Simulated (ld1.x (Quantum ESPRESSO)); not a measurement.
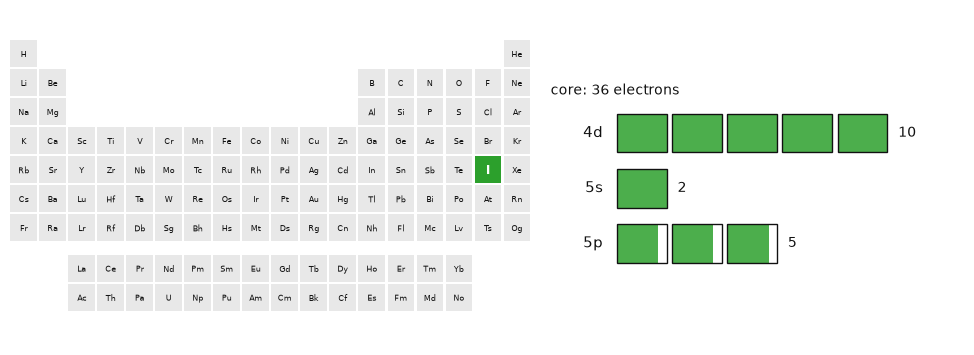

Left, the place of iodine in the periodic table; right, the valence shells of the reference configuration: a box for each of the 2l + 1 orbitals, shaded by the share of the shell that is filled, with the electron count at the right.

Run report: I, pseudopotential generation (part 1 of 2)

- system: iodine (I, Z = 53), core [Kr], reference valence 4d10 5s2 5p5, valence charge 17.
- method: PAW potential, PBE, fully relativistic, made with ld1.x (Quantum ESPRESSO) 7.5

## The input
```
 &input
   title='I', zed=53., rel=2, dft='PBE', iswitch=3,
   config='[Kr] 4d10 5s2 5p5', rel_dist='average',
   nld=5, rlderiv=2.35, eminld=-6.0, emaxld=5.0, deld=0.02
 /
 &inputp
   pseudotype=3, lpaw=.true., tm=.true., lloc=-1, rcloc=1.80,
   nlcc=.true., new_core_ps=.true., rcore=0.45,
   which_augfun='PSQ', rmatch_augfun_nc=.true.,
   file_pseudopw='I.UPF', file_wfcaegen='ae.wfc', file_wfcncgen='nc.wfc', file_beta='beta', file_chi='chi', file_wfcusgen='us.wfc'
 /
6
5S  1  0   2.00   0.00  1.30  1.65  0.0
5S  1  0   0.00  -0.80  1.30  1.65  0.0
5P  2  1   5.00   0.00  1.65  2.15  0.0
5P  2  1   0.00   0.15  1.65  2.15  0.0
4D  3  2  10.00   0.00  0.80  0.85  0.0
4D  3  2   0.00  -2.00  0.80  0.85  0.0
 &test
   configts(1)='4d10 5s2 5p5'
 /
```

## Input of the test run
```
 &input
   title='I', zed=53., rel=2, dft='PBE', iswitch=2,
   config='[Kr] 4d10 5s2 5p5', rel_dist='average'
 /
 &test
   file_pseudo='I.UPF', nconf=8,
   configts(1)='4d10 5s2 5p5',
   configts(2)='4d10 5s2 5p4',
   configts(3)='4d10 5s2 5p3',
   configts(4)='4d10 5s2 5p2',
   configts(5)='4d10 5s1 5p5',
   configts(6)='4d10 5s2 5p1',
   configts(7)='4d10 5s1 5p6',
   configts(8)='4d9 5s2 5p5'
 /
```

Run as:
```bash
ld1.x < I.in > I.out
```

## The program's output
```
     Program LD1 v.7.5
     --------------------------- All-electron run ----------------------------

     I
     dirac relativistic calculation

     atomic number is 53.00
     dft =PBE   lsd =0 sic =0 latt =0  beta=0.20 tr2=1.0E-14
     Exchange-correlation= PBE
                           (   1   4   3   4   0   0   0)
     mesh =1247 r(mesh) =  99.95380 a.u. xmin = -7.00 dx = 0.01250
     1 Ry =  13.60569312 eV, c = 137.03599908

     n l j   nl                  e(Ry)          e(Ha)          e(eV)
     Spin orbit split results
     1 0 0.5 1S 1( 2.00)     -2422.5747     -1211.2873    -32960.8078
     2 0 0.5 2S 1( 2.00)      -374.1640      -187.0820     -5090.7609
     2 1 0.5 2P 1( 2.00)      -351.0429      -175.5214     -4776.1818
     2 1 1.5 2P 1( 4.00)      -329.0862      -164.5431     -4477.4456
     3 0 0.5 3S 1( 2.00)       -75.5199       -37.7600     -1027.5009
     3 1 0.5 3P 1( 2.00)       -65.9639       -32.9820      -897.4851
     3 1 1.5 3P 1( 4.00)       -61.8320       -30.9160      -841.2676
     4 0 0.5 4S 1( 2.00)       -13.2600        -6.6300      -180.4111
     4 1 0.5 4P 1( 2.00)        -9.9261        -4.9631      -135.0519
     4 1 1.5 4P 1( 4.00)        -9.1218        -4.5609      -124.1084
     3 2 1.5 3D 1( 4.00)       -45.0032       -22.5016      -612.2994
     3 2 2.5 3D 1( 6.00)       -44.1344       -22.0672      -600.4790
     4 2 1.5 4D 1( 4.00)        -3.7662        -1.8831       -51.2424
     4 2 2.5 4D 1( 6.00)        -3.6403        -1.8202       -49.5290
     5 0 0.5 5S 1( 2.00)        -1.2778        -0.6389       -17.3859
     5 1 0.5 5P 1( 1.67)        -0.5715        -0.2858        -7.7760
     5 1 1.5 5P 1( 3.33)        -0.4981        -0.2490        -6.7764
     Averaged results
     1 0     1S 1( 2.00)     -2422.5747     -1211.2873    -32960.8078
     2 0     2S 1( 2.00)      -374.1640      -187.0820     -5090.7609
     2 1     2P 1( 6.00)      -336.4051      -168.2025     -4577.0243
     3 0     3S 1( 2.00)       -75.5199       -37.7600     -1027.5009
     3 1     3P 1( 6.00)       -63.2093       -31.6047      -860.0068
     4 0     4S 1( 2.00)       -13.2600        -6.6300      -180.4111
     4 1     4P 1( 6.00)        -9.3899        -4.6950      -127.7562
     3 2     3D 1(10.00)       -44.4819       -22.2410      -605.2072
     4 2     4D 1(10.00)        -3.6907        -1.8453       -50.2143
     5 0     5S 1( 2.00)        -1.2778        -0.6389       -17.3859
     5 1     5P 1( 5.00)        -0.5225        -0.2613        -7.1096

     final scf error:  5.0E-15 reached in  25 iterations

     Etot =  -14238.057295 Ry,   -7119.028647 Ha, -193718.638223 eV

     Ekin =   15092.248388 Ry,    7546.124194 Ha,  205340.500103 eV
     Encl =  -34604.121120 Ry,  -17302.060560 Ha, -470813.052748 eV
     Eh   =    5637.011820 Ry,    2818.505910 Ha,   76695.452958 eV
     Exc  =    -363.196383 Ry,    -181.598192 Ha,   -4941.538536 eV

     normalization and overlap integrals

     s(1S/1S) =  1.000000  <r> =   0.0272  <r2> =    0.0010  r(max) =   0.0175
     s(2S/2S) =  1.000000  <r> =   0.1167  <r2> =    0.0161  r(max) =   0.0995
     s(2P/2P) =  1.000000  <r> =   0.0985  <r2> =    0.0119  r(max) =   0.0765
     s(2P/2P) =  1.000000  <r> =   0.1041  <r2> =    0.0132  r(max) =   0.0814
     s(3S/3S) =  1.000000  <r> =   0.3138  <r2> =    0.1127  r(max) =   0.2843
     s(3P/3P) =  1.000000  <r> =   0.3040  <r2> =    0.1074  r(max) =   0.2738
     s(3P/3P) =  1.000000  <r> =   0.3156  <r2> =    0.1155  r(max) =   0.2843
     s(4S/4S) =  1.000000  <r> =   0.7400  <r2> =    0.6188  r(max) =   0.6820
     s(4P/4P) =  1.000000  <r> =   0.7728  <r2> =    0.6808  r(max) =   0.6992
     s(4P/4P) =  1.000000  <r> =   0.8010  <r2> =    0.7313  r(max) =   0.7259
     s(3D/3D) =  1.000000  <r> =   0.2865  <r2> =    0.0972  r(max) =   0.2299
     s(3D/3D) =  1.000000  <r> =   0.2901  <r2> =    0.0996  r(max) =   0.2327
     s(4D/4D) =  1.000000  <r> =   0.9148  <r2> =    0.9804  r(max) =   0.7728
     s(4D/4D) =  1.000000  <r> =   0.9263  <r2> =    1.0054  r(max) =   0.7825
     s(5S/5S) =  1.000000  <r> =   1.9666  <r2> =    4.3870  r(max) =   1.6984
     s(5P/5P) =  1.000000  <r> =   2.3919  <r2> =    6.6143  r(max) =   1.9733
     s(5P/5P) =  1.000000  <r> =   2.5165  <r2> =    7.3367  r(max) =   2.0487

     ------------------------ End of All-electron run ------------------------

     --------------------- Generating PAW atomic setup --------------------

      Generating local potential from pseudized AE potential:
      Matching radius rcloc =   1.8000

      Local pseudo, rcloc= 1.786 Estimated cut-off energy=     7.81 Ry

      Computing core charge for nlcc:

       r > 0.45 : true rho core
      Core charge pseudized with two Bessel functions
      Integrated core pseudo-charge :  26.91

     Fully relativistic calculation: |psi|^2

     Wfc 5S LC norm =  0.99988511 SC norm =  0.00011199 missing  0.00000290
     Speed at rcutus      1.177 a.u.,  v/c =  0.008591,  (v/c)^2 =  0.00007380

     Wfc 5P LC norm =  0.99992297 SC norm =  0.00007665 missing  0.00000038
     Speed at rcutus      0.795 a.u.,  v/c =  0.005802,  (v/c)^2 =  0.00003367

     Wfc 5P LC norm =  0.99993044 SC norm =  0.00006343 missing  0.00000613
     Speed at rcutus      0.804 a.u.,  v/c =  0.005869,  (v/c)^2 =  0.00003445

     Wfc 4D LC norm =  0.99955114 SC norm =  0.00044884 missing  0.00000002
     Speed at rcutus      4.137 a.u.,  v/c =  0.030189,  (v/c)^2 =  0.00091135

     Wfc 4D LC norm =  0.99956053 SC norm =  0.00043935 missing  0.00000012
     Speed at rcutus      4.145 a.u.,  v/c =  0.030251,  (v/c)^2 =  0.00091513
      Wfc-us  5S rcutus= 1.657  Estimated cut-off energy=    15.96 Ry
      Wfc-us  5S rcutus= 1.657  Estimated cut-off energy=    16.56 Ry
      Wfc-us  5P rcutus= 2.127  Estimated cut-off energy=    16.83 Ry
      Wfc-us  5P rcutus= 2.127  Estimated cut-off energy=    16.66 Ry
      Wfc-us  5P rcutus= 2.127  Estimated cut-off energy=    18.22 Ry
      Wfc-us  5P rcutus= 2.127  Estimated cut-off energy=    17.78 Ry
      Wfc-us  4D rcutus= 0.843  Estimated cut-off energy=   157.98 Ry
      Wfc-us  4D rcutus= 0.843  Estimated cut-off energy=   157.70 Ry
      Wfc-us  4D rcutus= 0.843  Estimated cut-off energy=   161.59 Ry
      Wfc-us  4D rcutus= 0.843  Estimated cut-off energy=   160.96 Ry

     Required augmentation: PSQ   radius:    2.150000

     Q pseudized with Bessel functions
     Expected ecutrho=     685.6198 due to l1=  2   l2=  2

     Estimated PAW energy = -552.314508 Ryd

     The PAW screened D coefficients
     1.34301     1.18245     0.00000     0.00000     0.00000     0.00000
     0.00000     0.00000     0.00000     0.00000
     1.18245     1.04098     0.00000     0.00000     0.00000     0.00000
     0.00000     0.00000     0.00000     0.00000
     0.00000     0.00000     1.07737     0.00000     0.89373     0.00000
     0.00000     0.00000     0.00000     0.00000
     0.00000     0.00000     0.00000     0.93204     0.00000     0.81310
     0.00000     0.00000     0.00000     0.00000
     0.00000     0.00000     0.89373     0.00000     0.74340     0.00000
     0.00000     0.00000     0.00000     0.00000
     0.00000     0.00000     0.00000     0.81310     0.00000     0.71063
     0.00000     0.00000     0.00000     0.00000
     0.00000     0.00000     0.00000     0.00000     0.00000     0.00000
    -9.14823     0.00000    -6.59578     0.00000
     0.00000     0.00000     0.00000     0.00000     0.00000     0.00000
     0.00000    -8.76359     0.00000    -6.40535
     0.00000     0.00000     0.00000     0.00000     0.00000     0.00000
    -6.59578     0.00000    -4.80380     0.00000
     0.00000     0.00000     0.00000     0.00000     0.00000     0.00000
     0.00000    -6.40535     0.00000    -4.72254

     The PAW descreened D coefficients (US)
     1.51606     1.30884     0.00000     0.00000     0.00000     0.00000
     0.00000     0.00000     0.00000     0.00000
     1.30884     1.12992     0.00000     0.00000     0.00000     0.00000
     0.00000     0.00000     0.00000     0.00000
     0.00000     0.00000     0.56026     0.00000     0.43212     0.00000
     0.00000     0.00000     0.00000     0.00000
     0.00000     0.00000     0.00000     0.63837     0.00000     0.52694
     0.00000     0.00000     0.00000     0.00000
     0.00000     0.00000     0.43212     0.00000     0.33183     0.00000
     0.00000     0.00000     0.00000     0.00000
     0.00000     0.00000     0.00000     0.52694     0.00000     0.43403
     0.00000     0.00000     0.00000     0.00000
     0.00000     0.00000     0.00000     0.00000     0.00000     0.00000
    -9.25944     0.00000    -6.67904     0.00000
     0.00000     0.00000     0.00000     0.00000     0.00000     0.00000
     0.00000    -8.86969     0.00000    -6.48695
     0.00000     0.00000     0.00000     0.00000     0.00000     0.00000
    -6.67904     0.00000    -4.86517     0.00000
     0.00000     0.00000     0.00000     0.00000     0.00000     0.00000
     0.00000    -6.48695     0.00000    -4.78482

     ------------------- End of pseudopotential generation -------------------

     --------------------------- All-electron run ----------------------------

     I
     dirac relativistic calculation

     atomic number is 53.00
     dft = SLA  PW   PBX  PBC   lsd =0 sic =0 latt =0  beta=0.20 tr2=1.0E-14
     Exchange-correlation=  SLA  PW   PBX  PBC
                           (   1   4   3   4   0   0   0)
     mesh =1247 r(mesh) =  99.95380 a.u. xmin = -7.00 dx = 0.01250
     1 Ry =  13.60569312 eV, c = 137.03599908

     n l j   nl                  e(Ry)          e(Ha)          e(eV)
     Spin orbit split results
     1 0 0.5 1S 1( 2.00)     -2422.5747     -1211.2873    -32960.8078
     2 0 0.5 2S 1( 2.00)      -374.1640      -187.0820     -5090.7609
     2 1 0.5 2P 1( 2.00)      -351.0429      -175.5214     -4776.1818
     2 1 1.5 2P 1( 4.00)      -329.0862      -164.5431     -4477.4456
     3 0 0.5 3S 1( 2.00)       -75.5199       -37.7600     -1027.5009
     3 1 0.5 3P 1( 2.00)       -65.9639       -32.9820      -897.4851
     3 1 1.5 3P 1( 4.00)       -61.8320       -30.9160      -841.2676
     4 0 0.5 4S 1( 2.00)       -13.2600        -6.6300      -180.4111
     4 1 0.5 4P 1( 2.00)        -9.9261        -4.9631      -135.0519
     4 1 1.5 4P 1( 4.00)        -9.1218        -4.5609      -124.1084
     3 2 1.5 3D 1( 4.00)       -45.0032       -22.5016      -612.2994
     3 2 2.5 3D 1( 6.00)       -44.1344       -22.0672      -600.4790
     4 2 1.5 4D 1( 4.00)        -3.7662        -1.8831       -51.2424
     4 2 2.5 4D 1( 6.00)        -3.6403        -1.8202       -49.5290
     5 0 0.5 5S 1( 2.00)        -1.2778        -0.6389       -17.3859
     5 1 0.5 5P 1( 1.67)        -0.5715        -0.2858        -7.7760
     5 1 1.5 5P 1( 3.33)        -0.4981        -0.2490        -6.7764
     Averaged results
     1 0     1S 1( 2.00)     -2422.5747     -1211.2873    -32960.8078
     2 0     2S 1( 2.00)      -374.1640      -187.0820     -5090.7609
     2 1     2P 1( 6.00)      -336.4051      -168.2025     -4577.0243
     3 0     3S 1( 2.00)       -75.5199       -37.7600     -1027.5009
     3 1     3P 1( 6.00)       -63.2093       -31.6047      -860.0068
     4 0     4S 1( 2.00)       -13.2600        -6.6300      -180.4111
     4 1     4P 1( 6.00)        -9.3899        -4.6950      -127.7562
     3 2     3D 1(10.00)       -44.4819       -22.2410      -605.2072
     4 2     4D 1(10.00)        -3.6907        -1.8453       -50.2143
     5 0     5S 1( 2.00)        -1.2778        -0.6389       -17.3859
     5 1     5P 1( 5.00)        -0.5225        -0.2613        -7.1096

     final scf error:  5.0E-15 reached in  25 iterations

     Etot =  -14238.057295 Ry,   -7119.028647 Ha, -193718.638223 eV

     Ekin =   15092.248388 Ry,    7546.124194 Ha,  205340.500103 eV
     Encl =  -34604.121120 Ry,  -17302.060560 Ha, -470813.052748 eV
     Eh   =    5637.011820 Ry,    2818.505910 Ha,   76695.452958 eV
     Exc  =    -363.196383 Ry,    -181.598192 Ha,   -4941.538536 eV

     normalization and overlap integrals

     s(1S/1S) =  1.000000  <r> =   0.0272  <r2> =    0.0010  r(max) =   0.0175
     s(2S/2S) =  1.000000  <r> =   0.1167  <r2> =    0.0161  r(max) =   0.0995
     s(2P/2P) =  1.000000  <r> =   0.0985  <r2> =    0.0119  r(max) =   0.0765
     s(2P/2P) =  1.000000  <r> =   0.1041  <r2> =    0.0132  r(max) =   0.0814
     s(3S/3S) =  1.000000  <r> =   0.3138  <r2> =    0.1127  r(max) =   0.2843
     s(3P/3P) =  1.000000  <r> =   0.3040  <r2> =    0.1074  r(max) =   0.2738
     s(3P/3P) =  1.000000  <r> =   0.3156  <r2> =    0.1155  r(max) =   0.2843
     s(4S/4S) =  1.000000  <r> =   0.7400  <r2> =    0.6188  r(max) =   0.6820
     s(4P/4P) =  1.000000  <r> =   0.7728  <r2> =    0.6808  r(max) =   0.6992
     s(4P/4P) =  1.000000  <r> =   0.8010  <r2> =    0.7313  r(max) =   0.7259
     s(3D/3D) =  1.000000  <r> =   0.2865  <r2> =    0.0972  r(max) =   0.2299
     s(3D/3D) =  1.000000  <r> =   0.2901  <r2> =    0.0996  r(max) =   0.2327
     s(4D/4D) =  1.000000  <r> =   0.9148  <r2> =    0.9804  r(max) =   0.7728
     s(4D/4D) =  1.000000  <r> =   0.9263  <r2> =    1.0054  r(max) =   0.7825
     s(5S/5S) =  1.000000  <r> =   1.9666  <r2> =    4.3870  r(max) =   1.6984
     s(5P/5P) =  1.000000  <r> =   2.3919  <r2> =    6.6143  r(max) =   1.9733
     s(5P/5P) =  1.000000  <r> =   2.5165  <r2> =    7.3367  r(max) =   2.0487

     ------------------------ End of All-electron run ------------------------

     Computing logarithmic derivative in   2.33609
     Computing logarithmic derivative in   2.33609
     Computing the partial wave expansion
     R is outside the sphere for l=    0 j= 0.50
     R is outside the sphere for l=    0 j= 0.50
     R is outside the sphere for l=    1 j= 0.50
     R is outside the sphere for l=    1 j= 0.50
     R is outside the sphere for l=    1 j= 1.50
     R is outside the sphere for l=    1 j= 1.50
     R is outside the sphere for l=    2 j= 1.50
     R is outside the sphere for l=    2 j= 1.50
     R is outside the sphere for l=    2 j= 2.50
     R is outside the sphere for l=    2 j= 2.50

     ---------------------- Testing the pseudopotential ----------------------

     I
     dirac relativistic calculation

     atomic number is 53.00   valence charge is 17.00
     dft = SLA  PW   PBX  PBC   lsd =0 sic =0 latt =0  beta=0.20 tr2=1.0E-14
     mesh =1247 r(mesh) =  99.95380 xmin = -7.00 dx = 0.01250

     n l  j  nl             e AE (Ry)       e PS (Ry)    De AE-PS (Ry)
     3 2 1.5 4D   1( 4.00)       -3.76624       -3.76625        0.00000
     3 2 2.5 4D   1( 6.00)       -3.64031       -3.64032        0.00000
     1 0 0.5 5S   1( 2.00)       -1.27784       -1.27785        0.00001
     2 1 0.5 5P   1( 1.67)       -0.57152       -0.57152        0.00000
     2 1 1.5 5P   1( 3.33)       -0.49806       -0.49806        0.00000

     eps = 6.1E-15  iter =  3

     Etot =  -14238.057295 Ry,   -7119.028647 Ha, -193718.638223 eV
     Etotps =  -552.314540 Ry,    -276.157270 Ha,   -7514.622142 eV

     Ekin =     381.295694 Ry,     190.647847 Ha,    5187.792207 eV
     Encl =    -756.710651 Ry,    -378.355326 Ha,  -10295.572903 eV
     Ehrt =     186.296814 Ry,      93.148407 Ha,    2534.697281 eV
     Ecxc =    -363.196397 Ry,    -181.598199 Ha,   -4941.538727 eV
     (Ecc =    -134.434561 Ry,     -67.217280 Ha,   -1829.075377 eV)

     ---------------------- End of pseudopotential test ----------------------
```

## Output of the test run (extracts)
```
     ---------------------- Testing the pseudopotential ----------------------

     I
     dirac relativistic calculation

     atomic number is 53.00   valence charge is 17.00
     dft =SLA  PW   PBX  PBC   lsd =0 sic =0 latt =0  beta=0.20 tr2=1.0E-14
     mesh =1247 r(mesh) =  99.95380 xmin = -7.00 dx = 0.01250

     n l  j  nl             e AE (Ry)       e PS (Ry)    De AE-PS (Ry)
     3 2 1.5 4D   1( 4.00)       -3.76624       -3.76625        0.00000
     3 2 2.5 4D   1( 6.00)       -3.64031       -3.64032        0.00000
     1 0 0.5 5S   1( 2.00)       -1.27784       -1.27785        0.00001
     2 1 0.5 5P   1( 1.67)       -0.57152       -0.57152        0.00000
     2 1 1.5 5P   1( 3.33)       -0.49806       -0.49806        0.00000

     eps = 6.1E-15  iter =  3

     Etot =  -14238.057295 Ry,   -7119.028647 Ha, -193718.638223 eV
     Etotps =  -552.314540 Ry,    -276.157270 Ha,   -7514.622142 eV

     Ekin =     381.295694 Ry,     190.647847 Ha,    5187.792207 eV
     Encl =    -756.710651 Ry,    -378.355326 Ha,  -10295.572904 eV
     Ehrt =     186.296814 Ry,      93.148407 Ha,    2534.697281 eV
     Ecxc =    -363.196397 Ry,    -181.598199 Ha,   -4941.538727 eV
     (Ecc =    -134.434561 Ry,     -67.217280 Ha,   -1829.075377 eV)

     ---------------------- End of pseudopotential test ----------------------

     ---------------------- Testing the pseudopotential ----------------------

     I
     dirac relativistic calculation

     atomic number is 53.00   valence charge is 17.00
     dft =SLA  PW   PBX  PBC   lsd =0 sic =0 latt =0  beta=0.20 tr2=1.0E-14
     mesh =1247 r(mesh) =  99.95380 xmin = -7.00 dx = 0.01250

     n l  j  nl             e AE (Ry)       e PS (Ry)    De AE-PS (Ry)
     3 2 1.5 4D   1( 4.00)       -4.46731       -4.46769        0.00038
     3 2 2.5 4D   1( 6.00)       -4.34119       -4.34156        0.00037
     1 0 0.5 5S   1( 2.00)       -1.92761       -1.92767        0.00005
     2 1 0.5 5P   1( 1.33)       -1.18574       -1.18576        0.00002
     2 1 1.5 5P   1( 2.67)       -1.10183       -1.10185        0.00002

     eps = 9.4E-15  iter = 10

     Etot =  -14237.237259 Ry,   -7118.618630 Ha, -193707.481071 eV
     Etotps =  -551.494492 Ry,    -275.747246 Ha,   -7503.464822 eV
     dEtot_ae =       0.820036 Ry
     dEtot_ps =       0.820048 Ry,   Delta E=      -0.000012 Ry

     Ekin =     380.377099 Ry,     190.188549 Ha,    5175.294075 eV
     Encl =    -744.342177 Ry,    -372.171089 Ha,  -10127.291245 eV
     Ehrt =     175.077806 Ry,      87.538903 Ha,    2382.054895 eV
     Ecxc =    -362.607219 Ry,    -181.303610 Ha,   -4933.522547 eV
     (Ecc =    -134.434561 Ry,     -67.217280 Ha,   -1829.075377 eV)

     ---------------------- End of pseudopotential test ----------------------

     ---------------------- Testing the pseudopotential ----------------------

     I
     dirac relativistic calculation

     atomic number is 53.00   valence charge is 17.00
     dft =SLA  PW   PBX  PBC   lsd =0 sic =0 latt =0  beta=0.20 tr2=1.0E-14
     mesh =1247 r(mesh) =  99.95380 xmin = -7.00 dx = 0.01250

     n l  j  nl             e AE (Ry)       e PS (Ry)    De AE-PS (Ry)
     3 2 1.5 4D   1( 4.00)       -5.25948       -5.26076        0.00128
     3 2 2.5 4D   1( 6.00)       -5.13300       -5.13425        0.00125
     1 0 0.5 5S   1( 2.00)       -2.64446       -2.64466        0.00020
     2 1 0.5 5P   1( 1.00)       -1.86438       -1.86449        0.00011
     2 1 1.5 5P   1( 2.00)       -1.76945       -1.76956        0.00011

     eps = 3.0E-15  iter = 14

     Etot =  -14235.776468 Ry,   -7117.888234 Ha, -193687.605995 eV
     Etotps =  -550.033638 Ry,    -275.016819 Ha,   -7483.588883 eV
     dEtot_ae =       2.280827 Ry
     dEtot_ps =       2.280902 Ry,   Delta E=      -0.000076 Ry

     Ekin =     378.656821 Ry,     189.328410 Ha,    5151.888500 eV
     Encl =    -729.926821 Ry,    -364.963411 Ha,   -9931.160331 eV
     Ehrt =     163.167012 Ry,      81.583506 Ha,    2220.000297 eV
     Ecxc =    -361.930649 Ry,    -180.965325 Ha,   -4924.317349 eV
     (Ecc =    -134.434561 Ry,     -67.217280 Ha,   -1829.075377 eV)

     ---------------------- End of pseudopotential test ----------------------
```

(Continued in part 2.) Outcome of the run: generated.

The calculation behind this needed 2.8 s of wall time on one thread (processor not recorded).
